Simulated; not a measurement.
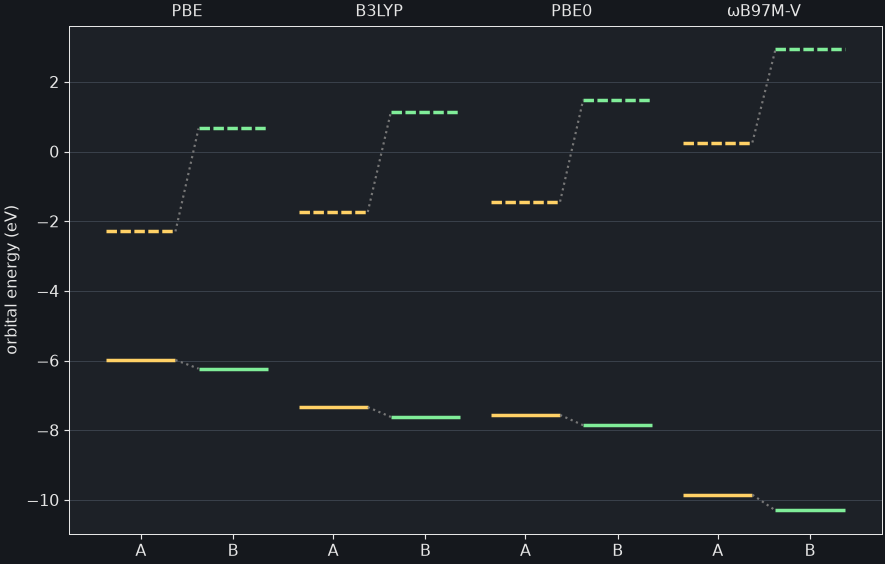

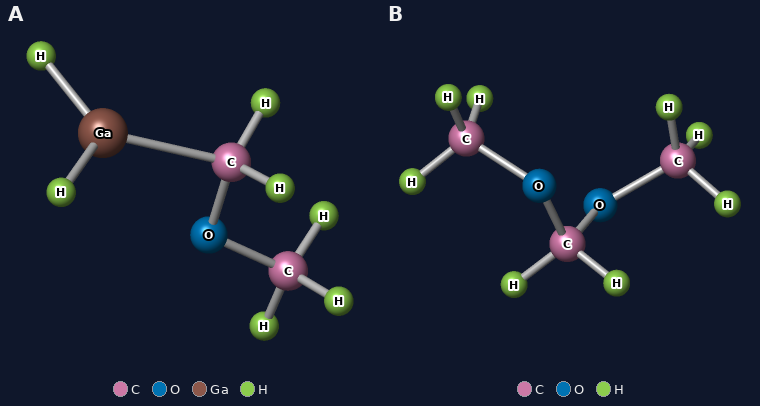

One change: A, C₂H₇GaO (SMILES CO[CH2][GaH2]), becomes B, C₃H₈O₂ (SMILES COCOC). GaH₂ on C is replaced by CH₃O (bound through O). HOMO (solid) and LUMO (dashed) computed in def2-TZVPP at PBE0-D4/def2-TZVP geometries, both minima by their frequencies, gas phase. Empty levels above zero depend strongly on the basis.

Q: What does the change do to HOMO and LUMO?

A: PBE: the HOMO falls by 0.25 eV, the LUMO rises by 2.96 eV, and the separation goes from 3.69 to 6.89 eV. B3LYP: the HOMO falls by 0.28 eV, the LUMO rises by 2.86 eV, and the separation goes from 5.60 to 8.75 eV. PBE0: the HOMO falls by 0.29 eV, the LUMO rises by 2.92 eV, and the separation goes from 6.12 to 9.34 eV. ωB97M-V: the HOMO falls by 0.45 eV, the LUMO rises by 2.67 eV, and the separation goes from 10.11 to 13.24 eV.

Q: Do the functionals agree on the effect?

A: They agree on the direction for both levels; the HOMO shift lies between −0.45 and −0.25 eV and the LUMO shift between 2.67 and 2.96 eV, while the separations themselves differ by up to 6.4 eV between functionals.

Known limits of this run: one conformer of each flexible molecule.
